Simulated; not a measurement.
# ZnH2 (model cell, started as CdI2 type): from the cell to its phonons, part 3 of 3

How does ZnH2 (model cell, started as CdI2 type) vibrate, and is this structure a minimum?

DFT PBEsol, scalar-relativistic, plane waves, PAW.

So far. Step 4 (Relaxing to small forces for the phonons): The largest force component left is 0.044 meV/Å and the pressure is -0.002 GPa, within the tolerances set. The cell now holds 9.33 Å³/atom. Step 5 (Modes at Γ): Before it was imposed, the acoustic sum rule was missed by 6.3e-6 eV/Å² and the charge sum rule by 0.0017 e. Small misses are needed for a sound result but don't prove that mesh and cutoff are converged. The relaxed cell has a = 2.737, c = 4.312 Å (conventional setting).

The structure was built from a prototype and need not be the compound's stable phase.

### Step 6. Response at finite wavevector

Stability and thermal properties need the whole zone. Linear response on a 3×3×2 q mesh gives force constants as far as a supercell of that size would, and the tensors from the zone-centre run are typed in so that the long-range dipole term is interpolated apart.

input.yaml

```yaml
crystal:
  lattice:
    - [2.7370947116, 0.0, 0.0]
    - [-1.3685473558, 2.3703935528, 0.0]
    - [0.0, 0.0, 4.3124488897]
  atoms:
    - { symbol: Zn, position: [0.0, 0.0, 0.0] }
    - { symbol: H, position: [0.3333333333, 0.6666666667, 0.2281829056] }
    - { symbol: H, position: [0.6666666667, 0.3333333333, 0.7718170944] }
kpoints:
  mp_grid: { grid: [12, 12, 6] }
hamiltonian:
  xc: pbesol
scf:
  occupations: { method: fixed }
output:
  eigenvalues: true
phonons:
  method: dfpt
  qmesh: [3, 3, 2]
  temperatures: { t_max: 1000, t_step: 50 }
  qpath:
    path:
      - [[0.0, 0.0, 0.0], [0.5, 0.0, 0.0], [0.33333333, 0.33333333, 0.0], [0.0, 0.0, 0.0], [0.0, 0.0, 0.5], [0.5, 0.0, 0.5], [0.33333333, 0.33333333, 0.5], [0.0, 0.0, 0.5]]
      - [[0.5, 0.0, 0.5], [0.5, 0.0, 0.0]]
      - [[0.33333333, 0.33333333, 0.5], [0.33333333, 0.33333333, 0.0]]
    npoints: 10
  non_analytic_term:
    high_frequency_dielectric_tensor: [[9.0778, 0.0, 0.0], [0.0, 9.0778, 0.0], [0.0, 0.0, 3.833]]
    born_effective_charges:
      - { species: Zn, tensor: [[2.4783, 0.0, 0.0], [0.0, 2.4783, 0.0], [0.0, 0.0, 0.7155]] }
      - { species: H, tensor: [[-1.2391, 0.0, 0.0], [0.0, -1.2391, 0.0], [0.0, 0.0, -0.3577]] }
      - { species: H, tensor: [[-1.2391, 0.0, 0.0], [0.0, -1.2391, 0.0], [0.0, 0.0, -0.3577]] }
    source: "zone-centre run at this cell"
```

Started as:

```sh
$ dft run input.yaml --threads 4 --pin off --max-ram 7168MiB --backend cpu --events-out ev --progress --plain --runs-dir out
```

Numbers of over 12 decimals in the logs are rounded to 6 here.

The log of the run:

```text
Warning: phonons: the dynamical matrix that this run interpolates holds no multipole term above the dipole-dipole one, and a site of this crystal is no centre of inversion, so its interpolated transverse optical and acoustic branches and sound speeds can stay off near Gamma, and the density of states and the thermodynamics with them. What a run solves at a wave vector of phonons.qpoints, Gamma apart, where the deck admits one, is free of this, and under fd what a larger phonons.supercell samples
[...]
Crystal: 3 atoms, lattice volume = 27.979 Å³
Basis set: ecut = 420 eV, 537 PW (Γ), exchange–correlation on 40×40×60 points (8 copies of the dense FFT grid, shifted against one another)
Bands: 11, of which v1, the nominal top of the filled ones, is band 7 counted from 1 (6 counted from 0)
Symmetry: 12 space group operations
k-points: 100 of 864
[...]
SCF iter   1: F=—  HF=-3311.408250 eV  |F-HF|=—  |Δ(HF+E_count)|=         —  Δρ=9.77e-3  dr2=1.35e-2  ethr=1.77e-3  ⟨swp⟩=4.8  Hψ=5647  notcnv=0  defer=190
[...]
SCF iter   8: F=-3311.404011 eV  HF=-3311.404011 eV  |F-HF|=0.00e0  |Δ(HF+E_count)|=  2.55e-11  Δρ=3.41e-8  dr2=2.53e-13  ethr=1.00e-12  ⟨swp⟩=6.8  Hψ=5994  notcnv=0
SCF 1 converged in 8 iterations: F = -3311.404011 eV  dr2 = 2.53e-13
[...]
NSCF: frozen V_eff on 100 k-points
[...]
DFPT response loops at q = (0, 0, 0) (fractional): preconditioner auto → none (the input reference at scf.mixing.eps_inf says where Resta's filter doesn't serve); β = 0.50; Broyden in place of MSR1
[...]
WARN: phonons: 21 modes above zero would be rigid motions if what is in doubt were free, and are counted in the zero-point energy, free energy, entropy and heat capacity. With what each adds to F at 1000 K, by the weight of its row in the mesh: 5.87 cm⁻¹ (-0.000 eV; rigid weight 1.000, of which rotation 0.000), 5.87 cm⁻¹ (-0.000 eV; rigid weight 1.000, of which rotation 0.000), 9.95 cm⁻¹ (-0.000 eV; rigid weight 1.000, of which rotation 0.000), 11.32 cm⁻¹ (-0.000 eV; rigid weight 1.000, of which rotation 0.000), 11.32 cm⁻¹ (-0.000 eV; rigid weight 1.000, of which rotation 0.000), 16.03 cm⁻¹ (-0.000 eV; [rest of the remark cut]
SCF converged after 8 iterations
Free energy (F): -3311.404011 eV
[...]
Internal energy: -3311.404011 eV  (E = F + TS)
E sigma→0 (E₀):  -3311.404011 eV
Fermi energy:    4.302212 eV
[...]
--- Band table (eV; the first three rows and the last of 100) ---
  k-point 0: bands = [... 3 lower, -2.3100, -1.8555, -1.8555, 0.9784, 8.2918, 18.0669, 19.3689, 21.9201]
  k-point 1: bands = [... 3 lower, -2.3054, -1.8561, -1.8561, 0.4576, 9.2473, 17.9686, 19.1346, 22.0175]
  k-point 2: bands = [... 3 lower, -2.1941, -1.8574, -1.8574, -0.4871, 11.5037, 16.8106, 19.0795, 22.2312]
  k-point 99: bands = [... 3 lower, -2.2486, -1.8965, 2.9803, 2.9803, 6.8053, 9.8311, 9.8311, 10.0693]
--- Phonons (Γ-DFPT): 4 representative perturbations + reference (Σ response iterations 15) ---
  ASR residual: 6.341e-6 → 0.000e0 eV/Å²; symmetrization residual: 1.474e-7 eV/Å²
  ASR residual per site (eV/Å²): 6.34e-6 9.61e-7 9.61e-7
  Γ frequencies (cm⁻¹): 0.00 0.00 0.00 417.03 417.03 932.82 989.34 989.34 1139.00
--- Phonons (arbitrary-q DFPT): 6 irreducible q on the 3×3×2 mesh ---
  q = [0.0000, 0.0000, 0.0000] (star 1, of the zone-centre solve; hermiticity 4.71e-8, symmetrization 7.98e-13): -0.00 -0.00 0.00 417.03 417.03 932.82 989.34 989.34 1139.00
  q = [0.0000, 0.0000, -0.5000] (star 1, 4 solved perturbations in 684 linear systems a pass and spin channel, the states on 242 of 864 k-point pairs; hermiticity 2.71e-8, symmetrization 3.71e-13): 24.65 24.65 44.49 455.17 455.17 986.47 986.47 1006.40 1137.06
  q = [0.0000, 0.3333, 0.0000] (star 6, 6 solved perturbations on 468 of 864 k-point pairs; hermiticity 3.24e-8, symmetrization 5.31e-13): 52.67 64.32 193.09 535.94 799.84 964.83 978.04 1071.78 1115.24
[...]
sum rule: each row above includes the acoustic sum rule's correction from the zone centre's row sums; it moved no ω² by more than (0.51 cm⁻¹)²
  mesh force constants: q→R imaginary residual 0.00e0; ASR residual 6.341e-6 → 0.000e0 eV/Å²; symmetrization residual 1.776e-15 eV/Å²
  interpolated dispersion: 94 rows × 9 modes
  density of states and harmonic sums: on the 27×27×14 q-mesh, interpolated from the force constants of a 3×3×2 supercell (with the dipole–dipole term of supplied tensors)
  largest difference from the sums on the solved wave vectors: F 8.42e-2 eV, S 1.12e-4 and C_V 2.61e-5 eV/K
  zero-point energy: 0.358255 eV/cell   skipped modes (ω ≤ 0): 78, of them read as no rigid motion or as one in doubt: 75 (7.858e-2 modes/cell left out, lowest -28.13 cm⁻¹)   rigid motions above zero, counted: 21   left out of the sums: 8.76e-3 of the cell's modes: C_V's classical limit lies that fraction below 3 k_B per atom; for a crystal, a wire or a layer, F and S can be off by more, and a phonons.interpolated_qmesh denser along its periods is the remedy for the sampling
```

Wall time 2.3 min (4 threads of Arm Neoverse N1, shared host); peak memory 0.66 GiB; 6.4 min of CPU time.

This step gave:

```
sum-rule residual before enforcement                    : 6.34e-6 eV/Å²
lowest frequency on the path                            : -28.13 cm⁻¹
highest frequency on the path or at a solved wavevector : 1139 cm⁻¹
lowest mode on the q mesh (acoustic modes at Γ apart)   : -28.13 cm⁻¹
```

Frequencies (cm⁻¹) solved at each irreducible wavevector; negative means imaginary. Frequencies by wavevector, by row:

```
q in reciprocal lattice units  star  mode 1  mode 2  mode 3  mode 4  mode 5  mode 6  mode 7  mode 8  mode 9
                        0 0 0     1       0       0       0     417     417   932.8   989.3   989.3    1139
                     0 0 -0.5     1    24.6    24.6    44.5   455.2   455.2   986.5   986.5    1006    1137
                   0 0.3333 0     6    52.7    64.3   193.1   535.9   799.8   964.8     978    1072    1115
                0 0.3333 -0.5     6    62.3    63.4   189.6   544.4   789.5   958.1   968.1    1078    1120
              0.3333 0.3333 0     2   -28.1   163.5   163.5   721.7   721.7   940.3    1072    1072    1123
           0.3333 0.3333 -0.5     2   -21.2   163.4   163.4   689.3   689.3   934.1    1084    1084    1118
```

Interpolated from a 3×3×2 q mesh, rough between the solved points, with the LO-TO term (at Γ the limit along the path; where Γ stands inside the path, tables give the limit on arrival). Phonon branches along the path, in cm⁻¹:

```
    point  branch 1  branch 2  branch 3  branch 4  branch 5  branch 6  branch 7  branch 8  branch 9
        Γ         0         0         0       417       884       933       989       989      1139
        M        32        85       210       551       844       922      1006      1075      1123
        K       -28       164       164       722       722       940      1072      1072      1123
        Γ         0         0         0       417       884       933       989       989      1139
        A        25        25        44       455       455       986       986      1006      1137
        L        44        87       206       551       815       936       994      1078      1124
        H       -21       163       163       689       689       934      1084      1084      1118
        A        25        25        44       455       455       986       986      1006      1137
jump to L        44        87       206       551       815       936       994      1078      1124
        M        32        85       210       551       844       922      1006      1075      1123
jump to H       -21       163       163       689       689       934      1084      1084      1118
        K       -28       164       164       722       722       940      1072      1072      1123
```

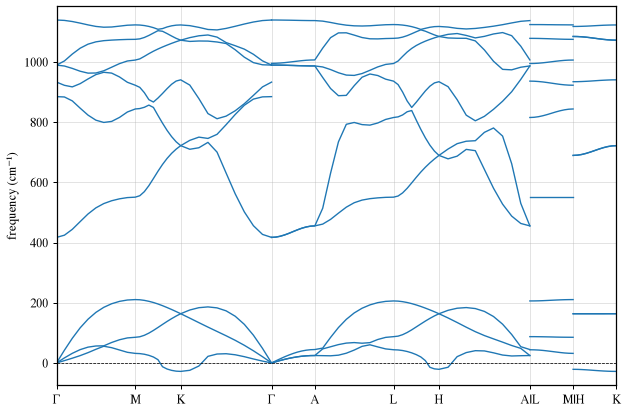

Phonon branches along the path.

The phonon density of states has structure finer than the step of the table below, so its rows give means over 50 cm⁻¹, whole bins alone (the curve runs from -25 to 1145 cm⁻¹). Peaks (cm⁻¹: height): 35.0: 0.0348, 185.0: 0.0270, 555.0: 0.00966, 795.0: 0.0206, 1075.0: 0.0353, 1115.0: 0.0602.

Tetrahedra on a 27×27×14 mesh, mean over bins of 10 cm-1. Interpolated from a 3×3×2 q mesh, rough between the solved points. The phonon density of states by wavenumber; means over each step:

```csv
wavenumber (cm⁻¹),phonon density of states (1/cm⁻¹/cell)
0,0.00566
50,0.0207
100,0.0127
150,0.00732
200,0.0134
250,0
300,0
350,0
400,3.8e-5
450,0.00110
500,0.00220
550,0.00617
600,0.00431
650,0.00392
700,0.00339
750,0.00383
800,0.0138
850,0.00979
900,0.00836
950,0.00489
1000,0.00800
1050,0.0150
1100,0.0317
```

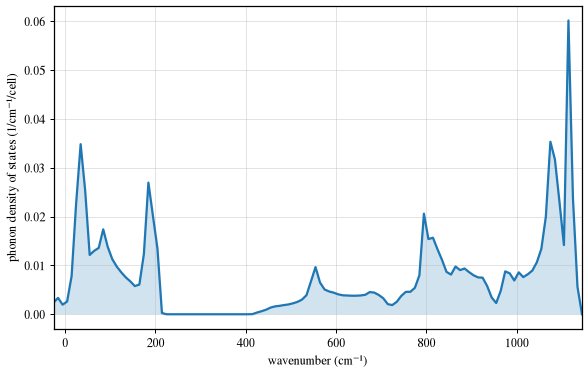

Phonon density of states, plotted against wavenumber.

The partial phonon density of states has structure finer than the step of the table below, so its rows give means over 50 cm⁻¹, whole bins alone (the curve runs from -38.1 to 1183 cm⁻¹). Peaks (cm⁻¹: height): H 553.3: 0.00818, 799.1: 0.0167, 1083.3: 0.0309, 1114.0: 0.0380; Zn 38.7: 0.0279, 192.3: 0.0205.

Phonopy on the run's constants, 21x21x13 mesh, Gaussian sigma 8.7 cm-1. Interpolated from a 3×3×2 q mesh, rough between the solved points. The partial phonon density of states by wavenumber; means over each step; values in 1/cm⁻¹/cell:

| wavenumber (cm⁻¹) | H | Zn |
| --- | --- | --- |
| 0 | 5.0e-5 | 0.00636 |
| 50 | 2.0e-4 | 0.0198 |
| 100 | 9.1e-5 | 0.0123 |
| 150 | 8.6e-5 | 0.00800 |
| 200 | 1.6e-4 | 0.0126 |
| 250 | 5.7e-7 | 5.9e-5 |
| 300 | 0 | 0 |
| 350 | 0 | 0 |
| 400 | 7.9e-5 | 1.2e-6 |
| 450 | 0.00110 | 2.3e-5 |
| 500 | 0.00223 | 3.7e-5 |
| 550 | 0.00582 | 3.8e-5 |
| 600 | 0.00429 | 2.3e-5 |
| 650 | 0.00394 | 2.3e-5 |
| 700 | 0.00355 | 1.9e-5 |
| 750 | 0.00393 | 2.1e-5 |
| 800 | 0.0134 | 1.0e-4 |
| 850 | 0.00996 | 6.3e-5 |
| 900 | 0.00812 | 5.1e-5 |
| 950 | 0.00529 | 1.7e-5 |
| 1000 | 0.00769 | 1.6e-5 |
| 1050 | 0.0151 | 4.0e-5 |
| 1100 | 0.0298 | 9.2e-5 |
| 1150 | 0.00514 | 1.4e-5 |

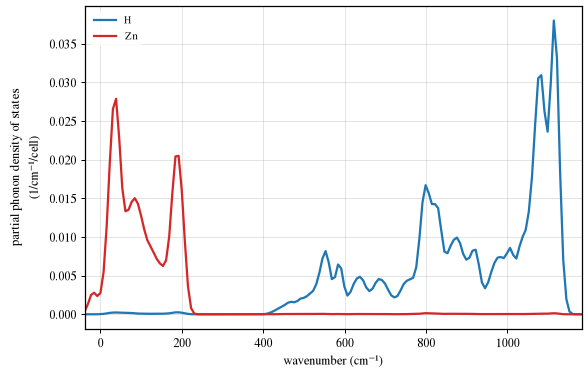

Partial phonon density of states against wavenumber.

Symmetry leaves 6 wavevectors to solve. The lowest mode among them, the acoustic zeros apart, lies at q = (0.333, 0.333, 0) and is imaginary, 28.1i cm⁻¹, so the energy falls along it.

### Step 7. Another isotope, element H, natural mass 1.008 amu

An isotope changes the mass and not the force constants, so no new electronic calculation is needed; the shifts show which modes move this element.

The same force constants with the mass of H changed from 1.008 to 2.014 u (phonopy, no LO-TO term). Both lists are sorted by frequency; levels can cross, so a row need not hold one and the same mode. Modes under 3 cm⁻¹ are left out. Isotope shifts, by row:

```csv
q,rank,natural mass (cm⁻¹),changed mass (cm⁻¹)
0 0 0,4,417,299.4
0 0 0,5,417,299.4
0 0 0,6,932.8,669.7
0 0 0,7,989.3,699.9
0 0 0,8,989.3,699.9
0 0 0,9,1139,805.8
0 0 -0.5,1,24.65,24.37
0 0 -0.5,2,24.65,24.37
0 0 -0.5,3,44.49,43.88
0 0 -0.5,4,455.2,325.7
0 0 -0.5,5,455.2,325.7
0 0 -0.5,6,986.5,697.9
0 0 -0.5,7,986.5,697.9
0 0 -0.5,8,1006,721.8
0 0 -0.5,9,1137,804.4
0 0.3333 0,1,52.67,52.48
0 0.3333 0,2,64.32,64.08
0 0.3333 0,3,193.1,191.9
0 0.3333 0,4,535.9,380.5
0 0.3333 0,5,799.8,568.5
0 0.3333 0,6,964.8,684
0 0.3333 0,7,978,692
0 0.3333 0,8,1072,758.8
0 0.3333 0,9,1115,791
0 0.3333 -0.5,1,62.32,62.11
0 0.3333 -0.5,2,63.42,63.19
0 0.3333 -0.5,3,189.6,188.5
0 0.3333 -0.5,4,544.4,386.4
0 0.3333 -0.5,5,789.5,560.9
0 0.3333 -0.5,6,958.1,679.2
0 0.3333 -0.5,7,968.1,685
0 0.3333 -0.5,8,1078,762.7
0 0.3333 -0.5,9,1120,793.9
```

A mode of this element alone would shift by -29.26 %. The highest zone-centre frequency without the field goes from 1139.0 to 805.8 cm⁻¹ (-29.3 %). The product of the frequency ratios over all optical modes at Γ is 0.131; the product rule, (m/m′)^(3k/2) (M′/M)^(3/2) with k = 2 such atoms and M the mass of the cell, gives 0.131.

### Step 8. Another isotope, element Zn, natural mass 65.38 amu

The same for Zn, from 65.38 to 67.92 u.

A mode of this element alone would shift by -1.89 %. The highest zone-centre frequency without the field goes from 1139.0 to 1139.0 cm⁻¹ (+0.0 %). The product of the frequency ratios over all optical modes at Γ is 0.998; the product rule, (m/m′)^(3k/2) (M′/M)^(3/2) with k = 1 such atoms and M the mass of the cell, gives 0.998.

### Step 9. Results

```json
{
 "space group after relaxation (within 0.01 Å)": "P-3m1",
 "volume per atom": "9.33 Å³",
 "gap on the k-mesh": "1.80 eV",
 "highest optical mode at the zone centre (no LO-TO term)": "1139 cm⁻¹",
 "top of the zone-centre spectrum with the field": "1139 cm⁻¹",
 "lowest optical zone-centre mode": "417 cm⁻¹",
 "mean high-frequency dielectric constant": "7.33",
 "mean static dielectric constant": "28.7",
 "largest Born charge (third of the trace)": "1.89 e",
 "lowest mode on the q mesh (acoustic modes at Γ apart)": "-28.1 cm⁻¹",
 "highest frequency on the path or at a solved wavevector": "1139 cm⁻¹",
 "imaginary modes on the 3×3×2 q mesh": "yes"
}
```

**Reading.** Modes are clearly imaginary (beyond 10i cm⁻¹) at 2 of the 6 irreducible wavevectors, most at q = (0.333, 0.333, 0) (28.1i cm⁻¹), so this structure is not a minimum of the energy. Without the field, the optical modes at Γ span 417 to 1139 cm⁻¹. The highest mode in this list at Γ, 1139.0 cm⁻¹, is mostly motion of H (100 % of the kinetic energy). The macroscopic field leaves the top of the zone-centre spectrum where it is. Lattice motion raises the mean dielectric constant from 7.330 to 28.68. The strongest infrared line is at 417 cm⁻¹. Averaged over orientations, the strongest Raman line at 532 nm and 300 K is at 989 cm⁻¹. The tensors are the static, non-resonant ones, while 532 nm light (2.33 eV) lies above the computed gap. The q mesh stands for a supercell only 8.2 Å across, so branches between the solved wavevectors are rough. The program warns that the interpolation holds no quadrupole term, so branches close to Γ can be off in this crystal. The starting cell was built on a prototype and not taken from a measurement, so the phase need not exist. These are harmonic frequencies at zero temperature: anharmonic shifts, linewidths and thermal expansion are left out.

[Logs are printed without paths, hosts, clocks, repeated set-up lines and the standing remarks that a program may print on its own settings, such as how far it seeks lower states.]

[Hosts, paths, dates, database ids (printed as entryN), source tags and the programs' standing remarks are cut or masked in the printed files.]
